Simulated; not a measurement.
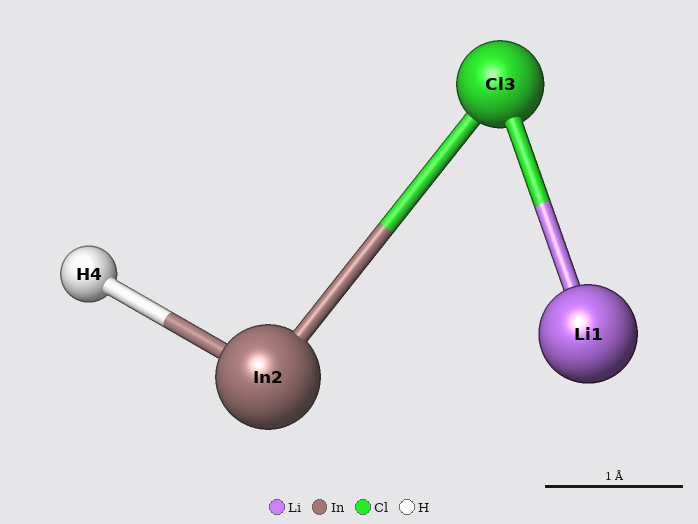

Orthographic view with a scale bar. The computed structure is the end point of a PBE0-D4/def2-TZVP optimisation. No frequency run is at hand to confirm it as a minimum.

Give an XYZ file in the frame of the picture: x to the right, y up, z towards the viewer, origin at the mean of the atomic positions.

```xyz
4
ClHInLi
Li   1.66  -0.49   1.05
In  -0.68  -0.80  -0.14
Cl   1.02   1.34   0.17
H   -2.00  -0.05  -1.08
```

Timing: the PBE0-D4/def2-TZVP relaxation behind this (4 atoms in its input) took 27 s of wall time on 2 threads of Arm Neoverse V2. The host was shared, so the time is rough. The program was a development build.
